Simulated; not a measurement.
```sh
dft run in.yaml --threads 2 --pin off --events-out ev --progress --plain --max-ram 4352MiB
```

```yaml
crystal:
  periodic: [false, false, false]
  atoms:
    - {symbol: B, position_ang: [-0.975670, -1.514081, -0.560569]}
    - {symbol: N, position_ang: [-0.329936, -0.510723, -0.189611]}
    - {symbol: In, position_ang: [0.713545, 1.107908, 0.409762]}
    - {symbol: H, position_ang: [-1.582164, -2.456651, -0.909265]}
    - {symbol: H, position_ang: [1.402038, 2.033105, -0.854557]}
    - {symbol: H, position_ang: [0.772187, 1.340442, 2.104239]}
basis:
  gaussian: {orbitals: def2-TZVPP}
correlation: {method: ccsd_t}
```

What structure does this define?

The molecule is BH₃InN. Its SMILES string is `B=[N][InH2]`. Among its groups: B–H bond. All atoms lie on one plane. Coordination: 1 B linear; 1 N linear; 1 In trigonal planar.

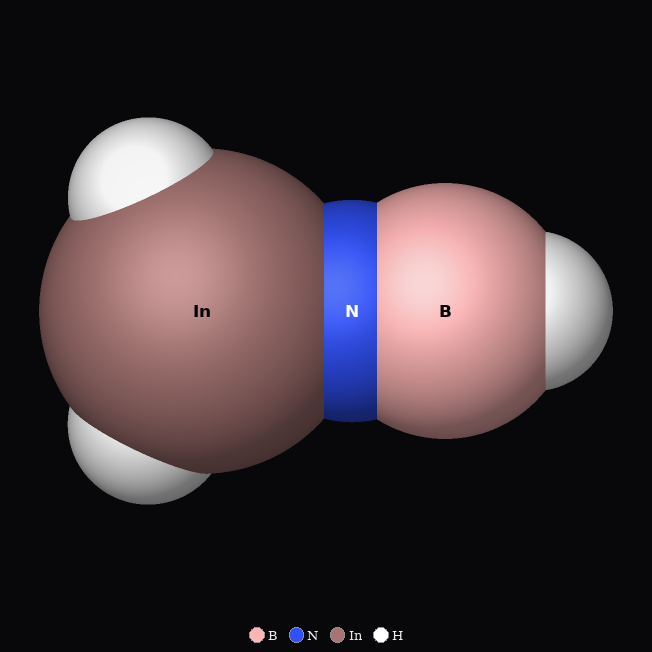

Cost: the CCSD(T)/def2-TZVPP run behind this (6 atoms in its input) needed 31 s (wall time) on 2 threads of Arm Neoverse V1. The host was shared with other jobs. The program was a development build.
